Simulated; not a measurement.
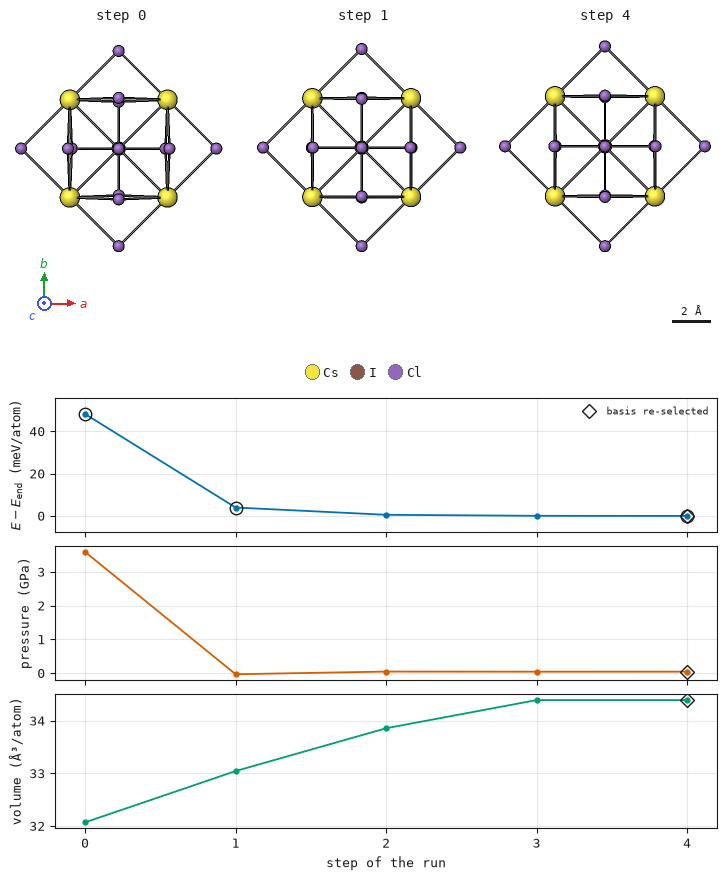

Frames of a relaxation of crystalline Cs2ICl6 (a generated structure, set up in Fm-3m), marked on the history of the run. A ball-and-stick model of the atoms within 5.8 Å of the atom that moves most (axes of the conventional cell (4 times the calculation's cell)), seen along the c axis. Lengths and directions refer to the drawn axes.

The start is a swapped structure.

Level of theory: DFT, PAW plane waves, PBE. (plane-wave cutoff 420 eV; k-point mesh 6 × 6 × 6; occupations fermi dirac; smearing width 0.0454 eV; no spin polarisation; cell and atoms relaxed; force threshold 0.03 eV/Å; at most 60 steps)

Question: What happens along the run?

Answer: The largest moves relative to the cell, 0.072 Å, are those of Cl atoms. Cs and I stay in place. Cell: a = b = c 10.491 → 10.738 Å (+2.4 %). Volume +7.2 %. Among the contacts that change: Cl–I 2.518 → 2.649 Å, Cl–Cs 3.710 → 3.797 Å. Bond angles that change, for instance: Cs–Cl–Cs 176.8° → 178.9°. The space group stays Fm-3m (No. 225). After 3 accepted moves (4 points after the start) the energy has fallen by 48.2 meV per atom. The largest force component goes from 1.1 to 0.0063 eV/Å. The pressure goes from 3.59 to 0.05 GPa. At 1 point the geometry stayed and the basis and grid were re-selected for the new cell (energy shift of 0.1 meV per atom at most each time). From step 0 to 1: Cl atoms move most (0.13 Å), volume +3.0 %, energy −44.2 meV per atom. From step 1 to 4: Cl atoms move most (0.06 Å), volume +4.1 %, energy −4.0 meV per atom.

Limits of the set-up: an odd number of electrons was run without spin polarisation, which fails if the electron would localise.

Timing: the run behind this (9 atoms in its input) took 2.2 min on 2 threads of Arm Neoverse N1. Launch command: `dft run input.yaml --threads 2 --pin off --max-ram 3584MiB --backend cpu --events-out ev --progress --plain --runs-dir out`. The host was shared with other jobs. The program was a development build.
